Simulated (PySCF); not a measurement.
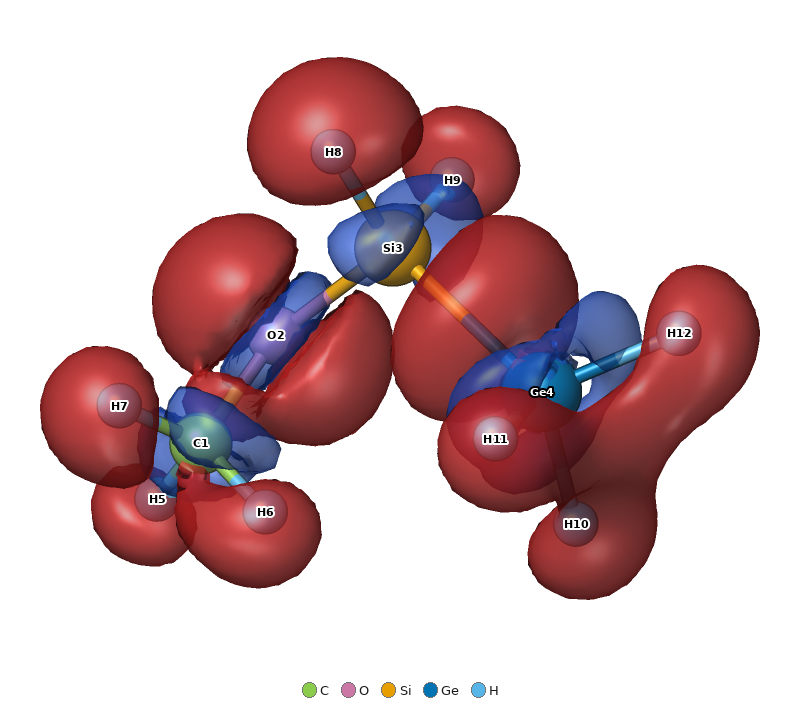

Figure 1: CH$_{8}$GeOSi, SMILES `CO[SiH2][GeH3]`. Fukui function f⁻ = ρ(N) − ρ(N−1) at fixed geometry, surfaces at ±0.015 e/Å³ (red positive, blue negative).

PySCF calculation, B3LYP/def2-SVPD, gas phase; geometry: GFN2-xTB. No frequency check shows the geometry to be a minimum.

Coordinates in Å:

```
C1      -2.2455   -1.1466    0.1141
O2      -1.9494    0.1440   -0.3152
Si3     -0.6725    1.0556    0.0859
Ge4      1.2976   -0.2056   -0.0135
H5      -2.9718   -1.5792   -0.5752
H6      -1.3458   -1.7730    0.1258
H7      -2.6733   -1.1288    1.1199
H8      -0.8166    1.6018    1.4427
H9      -0.7858    2.0857   -0.9345
H10      1.3922   -1.2086   -1.1311
H11      1.6012   -1.0560    1.1920
H12      2.5596    0.5851   -0.1734
```

**On which atoms does the density change most on removal of an electron?**

f⁻ (Hirshfeld-condensed) is largest on O2 (0.17), Ge4 (0.16) and Si3 (0.13); the vertical ionisation energy is 9.82 eV (the stability of the cation's solution wasn't checked). Condensed values hint at sites of electrophilic attack but needn't mark the atom that reacts. Shares this close don't rank the sites. Orbital relaxation makes it negative in places (0.19 e in all).

```csv
atom,f⁻,charge
C1,+0.05,−0.02
O2,+0.17,−0.24
Si3,+0.13,+0.34
Ge4,+0.16,+0.19
H5,+0.04,+0.05
H6,+0.04,+0.04
H7,+0.06,+0.04
H8,+0.10,−0.09
H9,+0.05,−0.08
H10,+0.06,−0.08
H11,+0.06,−0.08
H12,+0.07,−0.08
```

Time and hardware: the PySCF run behind this (12 atoms in its input) took 47 s on one thread of AMD EPYC 9R45 (Zen 5). The host was shared with other jobs, which can slow a run.
